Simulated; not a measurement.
# I(V) of Rh(100) / 1 layer LiF / Ir(100), part 2 of 2

Aim: the current through Rh(100) / 1 layer LiF / Ir(100) against voltage, with the density solved under bias.

unnamed code; plane-wave DFT, PBE+D3(BJ), PAW files; relaxation of a short slab with its lowest layers held; PAW set soft_1 (the session's first sound run).

So far. Step 2 (Relaxation of a short slab): One spacing between layers goes from 2.90 Å at the start to 2.28 Å. The largest force component on a free atom ends at 0.012 eV/Å, under the tolerance of 0.03, after 11 steps.

### Step 3. Current against voltage

This step: plane-wave DFT, PBE, PAW files; density and current solved under bias between two reservoirs (Landauer), middle relaxed in a short slab, bulk layers laid on; PAW set soft_1.

System of this step: Rh(100) / 1 layer LiF / Ir(100). The cell holds 27 atoms: 13 Rh, 1 F, 1 Li and 12 Ir. Cell: a = 2.689 Å, b = 2.689 Å, c = 63.422 Å, α = 90.0°, β = 90.0°, γ = 90.0°. It derives from LiF and Ir and Rh. Regions: left lead, 13 atoms (13 Rh); barrier, 2 atoms (1 F and 1 Li); right lead, 12 atoms (12 Ir). Vacuum lies along c.

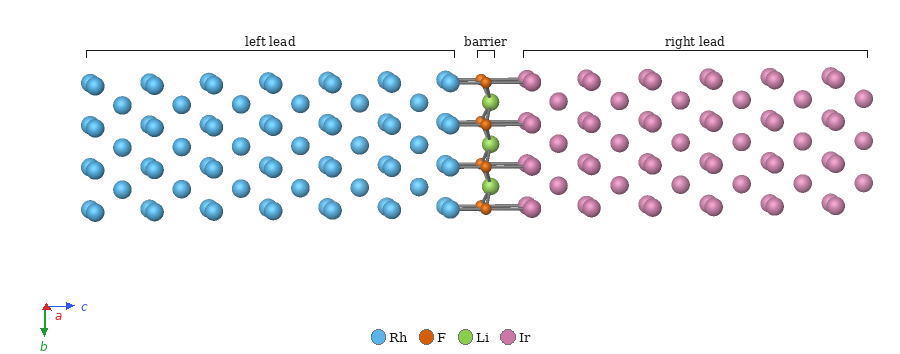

The cell of this step (rhodium blue, fluorine orange, lithium green, iridium pink). 1×3×1 cells are drawn. Some periodic images of atoms are drawn too.

input.yaml

```yaml
crystal:
  lattice:
    - [2.6891977995, 0.0, 0.0]
    - [0.0, 2.6891977995, 0.0]
    - [0.0, 0.0, 63.4219136844]
  atoms:
    - { symbol: Rh, position: [0.0, 0.0, 0.1103719455] }
    - { symbol: Rh, position: [0.5, 0.5, 0.1403544845] }
    - { symbol: Rh, position: [0.0, 0.0, 0.1703370235] }
    - { symbol: Rh, position: [0.5, 0.5, 0.2003195625] }
    - { symbol: Rh, position: [0.0, 0.0, 0.2303021015] }
    - { symbol: Rh, position: [0.5, 0.5, 0.2602846404] }
    - { symbol: Rh, position: [0.0, 0.0, 0.2902671794] }
    - { symbol: Rh, position: [0.5, 0.5, 0.3202497184] }
    - { symbol: Rh, position: [0.0, 0.0, 0.3502322574] }
    - { symbol: Rh, position: [0.5, 0.5, 0.3802147964] }
    - { symbol: Rh, position: [0.0, 0.0, 0.4101973354] }
    - { symbol: Rh, position: [0.5, 0.5, 0.440147685] }
    - { symbol: Rh, position: [0.0, 0.0, 0.4694007644] }
    - { symbol: F, position: [0.0, 0.0, 0.5053450355] }
    - { symbol: Li, position: [0.5, 0.5, 0.5124781514] }
    - { symbol: Ir, position: [0.0, 0.0, 0.5518325233] }
    - { symbol: Ir, position: [0.5, 0.5, 0.5811350973] }
    - { symbol: Ir, position: [0.0, 0.0, 0.611984393] }
    - { symbol: Ir, position: [0.5, 0.5, 0.6428336888] }
    - { symbol: Ir, position: [0.0, 0.0, 0.6736829845] }
    - { symbol: Ir, position: [0.5, 0.5, 0.7045322802] }
    - { symbol: Ir, position: [0.0, 0.0, 0.7353815759] }
    - { symbol: Ir, position: [0.5, 0.5, 0.7662308716] }
    - { symbol: Ir, position: [0.0, 0.0, 0.7970801674] }
    - { symbol: Ir, position: [0.5, 0.5, 0.8279294631] }
    - { symbol: Ir, position: [0.0, 0.0, 0.8587787588] }
    - { symbol: Ir, position: [0.5, 0.5, 0.8896280545] }
kpoints:
  mp_grid: { grid: [7, 7, 1] }
hamiltonian:
  xc: pbe
  pseudopotentials: { kind: paw, paw: { folder: soft_1 } }
scf:
  occupations: { method: fermi_dirac, width: 0.1 }
  max_iter: 80
output:
  current_voltage:
    leads: [[4, 6], [21, 23]]
    bias: [0.5, -0.5, 1.0, -1.0]
    kmesh: [22, 22]
    de: 0.036
    electrode_ends: [12, 15]
  write_potential: true
  write_density: true
  volumetric_format: npy
  elf: true
```

Launch:

```console
> dft run input.yaml --threads 4 --pin off --max-ram 15360MiB --backend cpu --events-out ev --progress --plain --runs-dir out
```

Numbers of over 12 decimals in the logs are rounded to 6 here.

Output:

```text
[...]
Crystal: 27 atoms, lattice volume = 458.654 Å³
Basis set: ecut = 420 eV, 9087 PW (Γ)
Bands: 261, of which v1, the nominal top of the filled ones, is band 218 counted from 1 (217 counted from 0)
Symmetry: 8 space group operations
[...]
k-points: 10 of 49
[...]
SCF iter   1: F=—  HF=-227502.463087 eV  |F-HF|=—  |Δ(HF+E_count)|=         —  Δρ=9.98e-2  dr2=1.93e3  ethr=3.10e-3  ⟨swp⟩=6.6  Hψ=9550  notcnv=0  defer=46
[...]
SCF iter  11: F=-227492.304045 eV  HF=-227492.304045 eV  |F-HF|=5.72e-8  |Δ(HF+E_count)|=   3.47e-8  Δρ=2.59e-6  dr2=7.44e-8  ethr=2.30e-11  ⟨swp⟩=13.2  Hψ=8862  notcnv=0
SCF 1 converged in 11 iterations: F = -227492.304045 eV  dr2 = 7.44e-8
[...]
bias +0 V, iteration  1: dr2 1.15e-1 eV, mean Fermi level 17.3813 eV
bias +0 V, iteration  2: dr2 4.99e-3 eV, mean Fermi level 17.3860 eV
bias +0 V, iteration  3: dr2 4.29e-4 eV, mean Fermi level 17.3840 eV
bias +0 V, iteration  4: dr2 4.42e-5 eV, mean Fermi level 17.3842 eV
bias +0 V, iteration  5: dr2 6.63e-6 eV, mean Fermi level 17.3844 eV
bias +0 V, iteration  6: dr2 4.81e-7 eV, mean Fermi level 17.3845 eV
bias +0 V, iteration  7: dr2 3.67e-8 eV, mean Fermi level 17.3845 eV
bias +0.5 V, iteration  1: dr2 8.32e2 eV, mean Fermi level 17.3227 eV
bias +0.5 V, iteration  2: dr2 1.53e2 eV, mean Fermi level 17.3607 eV
bias +0.5 V, iteration  3: dr2 2.57e0 eV, mean Fermi level 17.3753 eV
bias +0.5 V, iteration  4: dr2 6.53e-2 eV, mean Fermi level 17.3797 eV
bias +0.5 V, iteration  5: dr2 1.70e-3 eV, mean Fermi level 17.3803 eV
bias +0.5 V, iteration  6: dr2 5.67e-4 eV, mean Fermi level 17.3800 eV
bias +0.5 V, iteration  7: dr2 5.91e-5 eV, mean Fermi level 17.3801 eV
bias +0.5 V, iteration  8: dr2 3.69e-6 eV, mean Fermi level 17.3801 eV
bias +0.5 V, iteration  9: dr2 5.54e-7 eV, mean Fermi level 17.3801 eV
bias +0.5 V, iteration 10: dr2 6.90e-8 eV, mean Fermi level 17.3801 eV
bias -0.5 V, iteration  1: dr2 2.26e0 eV, mean Fermi level 17.3939 eV
bias -0.5 V, iteration  2: dr2 2.01e-1 eV, mean Fermi level 17.3951 eV
bias -0.5 V, iteration  3: dr2 6.66e-3 eV, mean Fermi level 17.3951 eV
bias -0.5 V, iteration  4: dr2 1.79e-4 eV, mean Fermi level 17.3953 eV
bias -0.5 V, iteration  5: dr2 1.54e-5 eV, mean Fermi level 17.3948 eV
bias -0.5 V, iteration  6: dr2 1.29e-6 eV, mean Fermi level 17.3949 eV
bias -0.5 V, iteration  7: dr2 2.40e-7 eV, mean Fermi level 17.3949 eV
bias -0.5 V, iteration  8: dr2 5.59e-8 eV, mean Fermi level 17.3949 eV
bias +1 V, iteration  1: dr2 7.20e0 eV, mean Fermi level 17.3713 eV
bias +1 V, iteration  2: dr2 1.37e0 eV, mean Fermi level 17.3765 eV
bias +1 V, iteration  3: dr2 1.73e-1 eV, mean Fermi level 17.3759 eV
bias +1 V, iteration  4: dr2 1.40e-2 eV, mean Fermi level 17.3765 eV
bias +1 V, iteration  5: dr2 6.21e-4 eV, mean Fermi level 17.3751 eV
bias +1 V, iteration  6: dr2 1.58e-4 eV, mean Fermi level 17.3751 eV
bias +1 V, iteration  7: dr2 6.05e-5 eV, mean Fermi level 17.3752 eV
bias +1 V, iteration  8: dr2 6.40e-6 eV, mean Fermi level 17.3751 eV
bias +1 V, iteration  9: dr2 4.22e-7 eV, mean Fermi level 17.3752 eV
bias +1 V, iteration 10: dr2 4.24e-8 eV, mean Fermi level 17.3751 eV
bias -1 V, iteration  1: dr2 9.96e0 eV, mean Fermi level 17.4035 eV
bias -1 V, iteration  2: dr2 1.06e0 eV, mean Fermi level 17.4087 eV
bias -1 V, iteration  3: dr2 2.99e-3 eV, mean Fermi level 17.4088 eV
bias -1 V, iteration  4: dr2 1.93e-3 eV, mean Fermi level 17.4092 eV
bias -1 V, iteration  5: dr2 3.41e-4 eV, mean Fermi level 17.4076 eV
bias -1 V, iteration  6: dr2 6.38e-5 eV, mean Fermi level 17.4070 eV
bias -1 V, iteration  7: dr2 1.58e-5 eV, mean Fermi level 17.4073 eV
bias -1 V, iteration  8: dr2 2.78e-6 eV, mean Fermi level 17.4074 eV
bias -1 V, iteration  9: dr2 3.88e-7 eV, mean Fermi level 17.4074 eV
bias -1 V, iteration 10: dr2 5.21e-8 eV, mean Fermi level 17.4074 eV
transmission: 367 of 3666 steps passed
transmission: 734 of 3666 steps passed
[...]
transmission: 3666 of 3666 steps passed
WARN: The output density's exchange-correlation potential varies sharply where the density is thin. Do not read a vacuum level from v_tot or v_xc, or from such a field of the output density. On a cell that repeats whose density bears no net charge and no dipole along the vacuum's axis use v_es (v_loc + v_h of the components); under efield.dipole_correction with no amplitude use v_es + v_field, which holds any externa [...]
SCF converged after 11 iterations
Free energy (F): -227492.304045 eV
[...]
Internal energy: -227491.404518 eV  (E = F + TS)
E sigma→0 (E₀):  -227491.854281 eV
Entropy (-TS):   -0.899527 eV (-33.316 meV/atom)
Fermi energy:    17.381249 eV
[...]
--- Band table (eV; the first three rows and the last of 10) ---
  k-point 0: bands = [... 214 lower, 16.9614, 17.0227, 17.0430, 17.0430, 17.0705, 17.2150, 17.3234, 17.4044, ... 39 higher]
  k-point 1: bands = [... 214 lower, 16.6012, 16.6591, 16.6977, 16.7033, 16.8095, 16.8628, 16.9301, 16.9728, ... 39 higher]
  k-point 2: bands = [... 214 lower, 16.8105, 16.8335, 16.8892, 16.9043, 16.9138, 16.9588, 17.0234, 17.0419, ... 39 higher]
  k-point 9: bands = [... 214 lower, 18.0674, 18.1219, 18.2466, 18.4094, 18.4739, 18.5132, 18.5162, 18.5199, ... 39 higher]
--- Current–voltage curve ---
  leads      : [4, 6] from 7.00 to 27.92 and [21, 23] from 36.86 to 56.42 Å, reservoirs outside 20.31 and 43.97
  electrodes : end at 29.77 and 35.00 Å
  density    : 287 bands, filled at a thermal energy of 1.000e-1 eV; current at 300 K
  bias (V)   current (A)   every other point   every other energy   edges, levels   drop (V)   electrons moved   misfit (meV)   iterations
        +0      0.0000e0            0.0000e0             0.0000e0        0.0000e0     +0.000            0.00e0           26.7   7
      +0.5     6.8973e-6           7.0087e-6            6.8842e-6       8.8094e-8     +0.458           6.92e-3           30.3   10
      -0.5    -8.6432e-6          -8.8357e-6           -8.6274e-6       1.2946e-7     -0.440          -5.38e-3           29.0   8
        +1     1.0687e-5           1.0182e-5            1.0688e-5       1.9082e-7     +0.915           1.41e-2           41.0   10
        -1    -1.4041e-5          -1.4172e-5           -1.4035e-5       1.4198e-7     -0.888          -9.32e-3           52.2   10
  At 0 V the conductance is 1.6216e-5 S, 2.2424e14 S/m².
```

Wall time 40 min (4 threads of Arm Neoverse V1, shared host); peak memory 3.6 GiB; 1.7 h of CPU time.

The column dr2 measures how far the density is from self-consistency, as an energy; F and HF (Harris–Foulkes) agree once it is small.

This run has no spin polarisation although its electron count is odd.

Numbers from this step:

```
free energy                               : -227492.3040 eV
energy at zero smearing                   : -227491.8543 eV
Fermi energy                              : 17.38 eV
conductance at 0 V                        : 2.24e14 S/m²
conductance at 0 V per cell               : 0.2093 G₀
current at 0.5 V                          : 6.90e-6 A
voltage drop at 0.5 V                     : 0.4577 V
current at -0.5 V                         : -8.64e-6 A
voltage drop at -0.5 V                    : -0.4400 V
current at 1 V                            : 1.07e-5 A
voltage drop at 1 V                       : 0.9150 V
current at -1 V                           : -1.40e-5 A
voltage drop at -1 V                      : -0.8876 V
cell area                                 : 7.232 Å²
I/V at the lowest positive bias, per cell : 0.1780 G₀
```

Cell area 7.232 Å². Current through one cell, I against bias:

```
bias (V)  current through one cell, I (μA)
  -1.000                             -14.0
  -0.500                             -8.64
   0.000                                 0
   0.500                              6.90
   1.000                              10.7
```

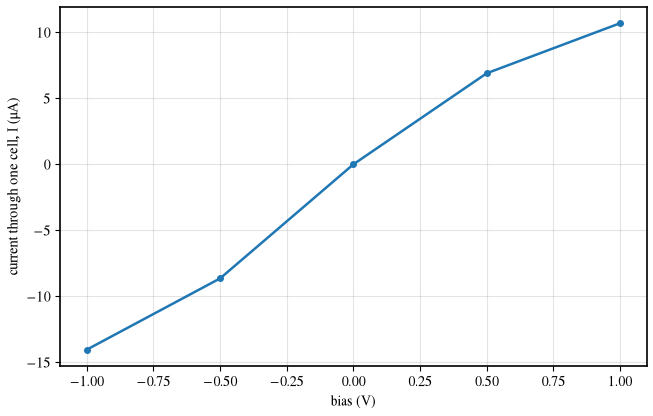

Current through one cell, I, plotted against bias.

Curves for up to five of the biases; the window between the two Fermi levels is ±V/2. The transmission per spin, zone mean by energy, zero at the mean Fermi level; read off at these points:

| energy (eV) | 0 V | 0.5 V | -0.5 V | 1 V | -1 V |
| --- | --- | --- | --- | --- | --- |
| -0.792 | - | - | - | 0.102 | 0.248 |
| -0.648 | - | - | - | 0.0827 | 0.219 |
| -0.504 | - | 0.119 | 0.216 | 0.109 | 0.219 |
| -0.360 | - | 0.108 | 0.215 | 0.120 | 0.266 |
| -0.216 | 0.200 | 0.164 | 0.217 | 0.112 | 0.230 |
| -0.144 | 0.218 | 0.185 | 0.244 | 0.113 | 0.208 |
| -0.072 | 0.207 | 0.169 | 0.219 | 0.134 | 0.219 |
| -0.036 | 0.217 | 0.176 | 0.225 | 0.155 | 0.219 |
| 0.000 | 0.193 | 0.187 | 0.235 | 0.163 | 0.231 |
| 0.072 | 0.250 | 0.161 | 0.220 | 0.169 | 0.190 |
| 0.216 | 0.217 | 0.200 | 0.217 | 0.150 | 0.112 |
| 0.360 | - | 0.190 | 0.145 | 0.138 | 0.0961 |
| 0.504 | - | 0.171 | 0.0948 | 0.151 | 0.0971 |
| 0.648 | - | - | - | 0.143 | 0.0828 |
| 0.792 | - | - | - | 0.138 | 0.0832 |

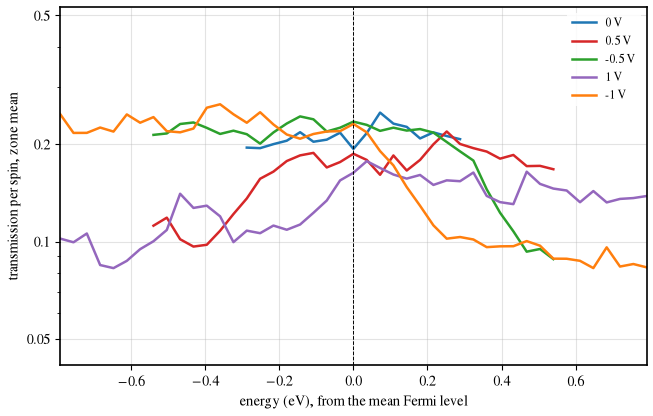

Transmission per spin, zone mean against energy.

Table of open channels of the leads at 0 V, zone mean by energy, zero at the Fermi level:

| energy (eV) | channels left | channels right |
| --- | --- | --- |
| -0.288 | 2 | 1.89 |
| -0.252 | 2.05 | 1.93 |
| -0.216 | 2.09 | 1.98 |
| -0.180 | 2.08 | 1.97 |
| -0.144 | 2.17 | 1.98 |
| -0.108 | 2.12 | 2.05 |
| -0.072 | 2.16 | 2.02 |
| -0.036 | 2.16 | 2.04 |
| 0.000 | 2.19 | 2.02 |
| 0.036 | 2.21 | 1.99 |
| 0.072 | 2.29 | 2.02 |
| 0.108 | 2.33 | 1.94 |
| 0.144 | 2.33 | 1.86 |
| 0.180 | 2.31 | 1.90 |
| 0.216 | 2.30 | 1.94 |
| 0.252 | 2.44 | 1.98 |
| 0.288 | 2.33 | 2.02 |

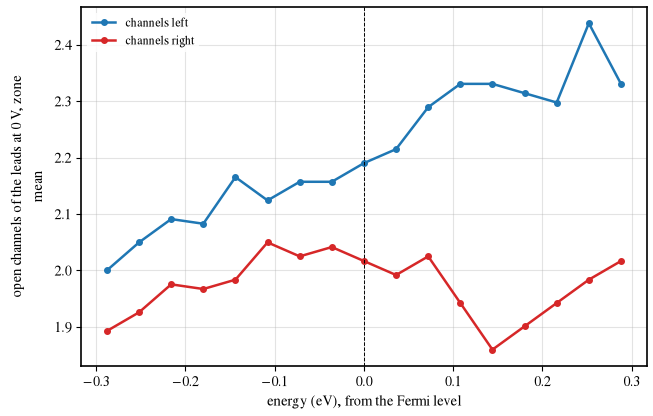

Open channels of the leads at 0 V, zone mean against energy.

The Hartree potential energy less that at 0 V, planar mean by z:

```csv
z (Å),0.5 V (eV),-0.5 V (eV),1 V (eV),-1 V (eV)
0,-0.00695,0.0158,-0.0111,0.0334
10,0.244,-0.238,0.488,-0.475
20,0.227,-0.216,0.454,-0.432
30,0.210,-0.208,0.405,-0.414
40,-0.227,0.203,-0.452,0.419
50,-0.247,0.254,-0.497,0.513
60,-0.168,0.174,-0.330,0.352
```

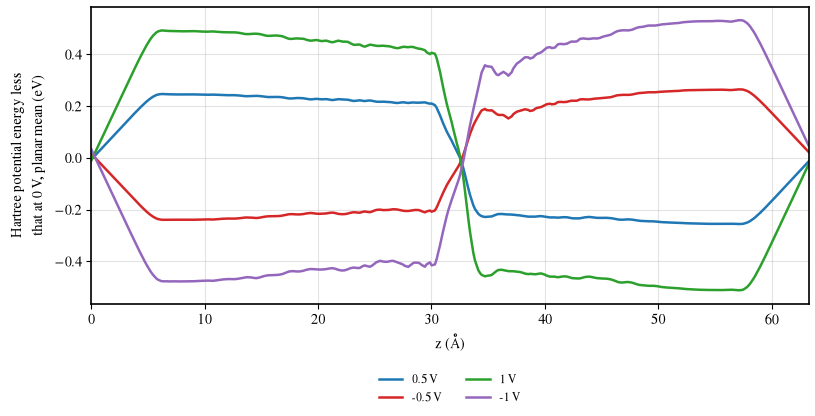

Hartree potential energy less that at 0 V, planar mean, plotted against z.

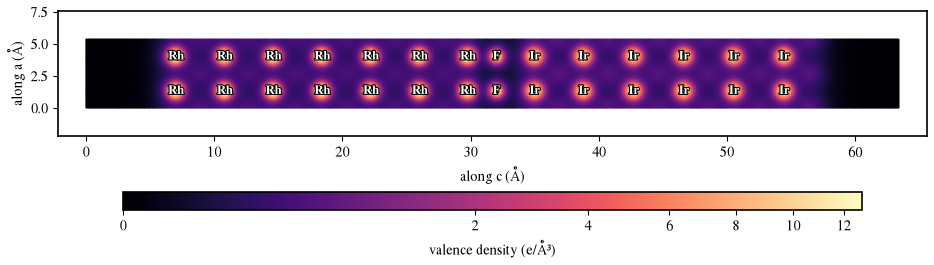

Valence density in the ca plane at fractional y = 0.000, with atoms of Rh and F and Ir within 0.2 Å of it. It is the smooth field of the valence electrons, not physical close to the nuclei. The map starts off the cell's origin, so that atoms lie inside it. The colour scale is stretched toward low values.

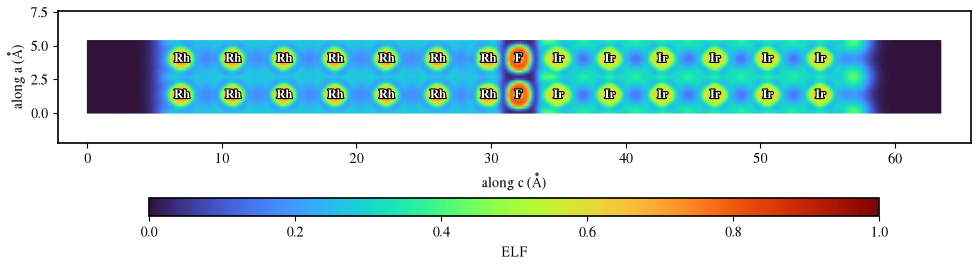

ELF in the ca plane at fractional y = 0.000, with atoms of Rh and F and Ir within 0.2 Å of it. It is the smooth field of the valence electrons, not physical close to the nuclei. The map starts off the cell's origin, so that atoms lie inside it.

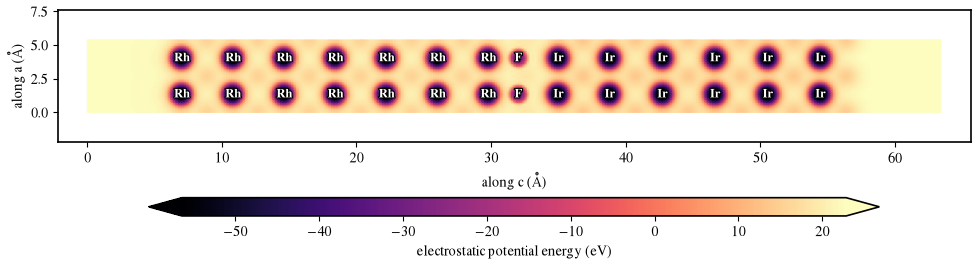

Electrostatic potential energy in the ca plane at fractional y = 0.000, with atoms of Rh and F and Ir within 0.2 Å of it. With pseudopotentials it is smooth inside the atoms' cores, unlike the true potential. The map starts off the cell's origin, so that atoms lie inside it.

The biased cycles converged, and the potential of a lead differs from one period to the next by at most 52 meV, more than the few hundredths of an eV wanted.

By hand: at 1 V the transmission averages 0.139 per spin between −V/2 and V/2, so I ≈ G0 T V = 7.748×10⁻⁵ S × 0.139 × 1 V = 1.1e-5 A, against 1.1e-5 A from the program's sum.

### Step 4. Slope of the curve

This step: plane-wave DFT, PBE, PAW files; density and current solved under bias between two reservoirs (Landauer), differences of the sweep; PAW set soft_1.

The dI/dV by differences by bias:

```
bias (V)  dI/dV by differences (G0 a cell)
  -0.750                             0.139
  -0.250                             0.223
   0.250                             0.178
   0.750                            0.0978
```

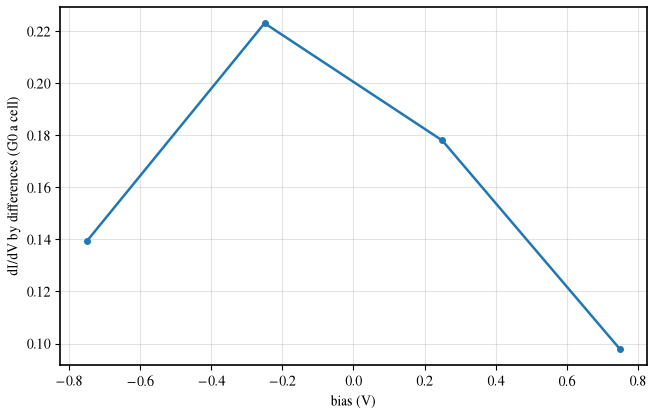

dI/dV by differences against bias.

Rectification, by row:

```
|V| (V)  I(+V) / |I(-V)|
    0.5            0.798
      1           0.7611
```

### Step 5. Results

```yaml
conductance_at_0_v: 2.2e14 S/m²
current_density_at_minus_1_v: -1.94e14 A/m²
current_density_at_minus_0p5_v: -1.20e14 A/m²
current_density_at_0p5_v: 9.54e13 A/m²
current_density_at_1_v: 1.48e14 A/m²
voltage_drop_at_1_v: 0.915 V
```

What this shows: The junction passes 1.5e14 A/m² at 1 V and has a conductance of 2.2e14 S/m² at 0 V. With 0.21 G0 per surface cell the junction lies between tunnelling and contact. 91.5 % of the bias falls between the cuts in the two leads at 1 V, the rest at the reservoirs. From 0.5 to 1 V in size, I/V changes by a factor of 0.77 on the positive branch (sublinear) and 0.81 on the negative one (sublinear). At ±1 V the current is 1.3 times larger when the upper lead has the higher Fermi level, and the half mesh gives the same sense (1.4). The leads' potential fails to repeat by up to 52 meV, more than the few hundredths of an eV wanted. On every other k-point the current differs by up to 4.7 % (at 1 V), a sign, though no proof, that the mesh serves. So thin a layer is no tunnel barrier yet. Spin-orbit coupling is left out, which matters for Ir. The LiF is strained by -5.5 % in plane. Ir(100) is compressed by 0.95 % in plane to fit Rh(100).

[Logs are printed without paths, hosts, clocks, repeated set-up lines and the standing remarks that a program may print on its own settings, such as how far it seeks lower states.]

[Hosts, paths, dates, database ids (printed as entryN), source tags and the programs' standing remarks are cut or masked in the printed files.]
